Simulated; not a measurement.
CClF2 (chlorodifluoromethyl radical): the vertical electron affinity, rung by rung

CClF2: 4 atoms, total charge 0, spin state doublet. SMILES: `F[C](F)Cl`. Geometry: relaxed at PBE0-D4/def2-TZVP.

Quantity: the vertical electron affinity (to the singlet anion), in eV. The values are calculated.

The electron affinity is E(neutral) − E(anion): positive where the electron is bound.

```json
{"level": "USVWN5/STO-3G", "kind": "LDA", "program": "unnamed code", "value (eV)": "-5.45", "less FCI/STO-3G": "+0.41", "CPU time (all runs)": "1.7 s"}
{"level": "U-r2SCAN/STO-3G", "kind": "meta-GGA", "program": "unnamed code", "value (eV)": "-5.18", "less FCI/STO-3G": "+0.68", "CPU time (all runs)": "7.1 s"}
{"level": "UB3LYP/STO-3G", "kind": "global hybrid", "program": "unnamed code", "value (eV)": "-4.93", "less FCI/STO-3G": "+0.93", "CPU time (all runs)": "2.8 s"}
{"level": "UPBE0/STO-3G", "kind": "global hybrid", "program": "unnamed code", "value (eV)": "-4.94", "less FCI/STO-3G": "+0.92", "CPU time (all runs)": "2.7 s"}
{"level": "U-wB97X/STO-3G", "kind": "range-separated hybrid", "program": "unnamed code", "value (eV)": "-4.83", "less FCI/STO-3G": "+1.03", "CPU time (all runs)": "13 s"}
{"level": "UHSE06/STO-3G", "kind": "range-separated hybrid", "program": "unnamed code", "value (eV)": "-4.95", "less FCI/STO-3G": "+0.91", "CPU time (all runs)": "3.3 s"}
{"level": "UBCCD(T)/STO-3G", "kind": "coupled cluster or CI", "program": "unnamed code", "value (eV)": "-5.84", "less FCI/STO-3G": "+0.02", "CPU time (all runs)": "0.69 s"}
{"level": "UCCSD(T)/STO-3G", "kind": "coupled cluster or CI", "program": "unnamed code", "value (eV)": "-5.84", "less FCI/STO-3G": "+0.02", "CPU time (all runs)": "0.54 s"}
{"level": "FCI/STO-3G", "kind": "exact in the basis", "program": "unnamed code", "value (eV)": "-5.86", "less FCI/STO-3G": "0.00", "CPU time (all runs)": "5.2 s"}
```

FCI/STO-3G is exact within its basis and frozen core, so for wave-function methods in that basis the difference is their error; functionals converge differently with the basis, so for them it is only a difference. The values span -5.86 to -4.83 eV. All rows use very small basis sets, so even the best lies far from the true value. Negative values mean that the anion is unbound at that level; they are set by how diffuse the basis is and aren't properties of the molecule. CPU times are rough (shared hosts): they show what a rung costs within a factor of a few.

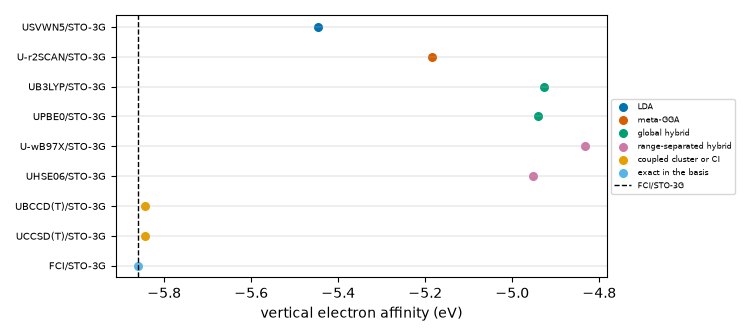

The values of the table, level by level.

Hardware for the timed runs behind this: one thread of Arm Neoverse V2. The machines were shared with other jobs. The program was a development build.
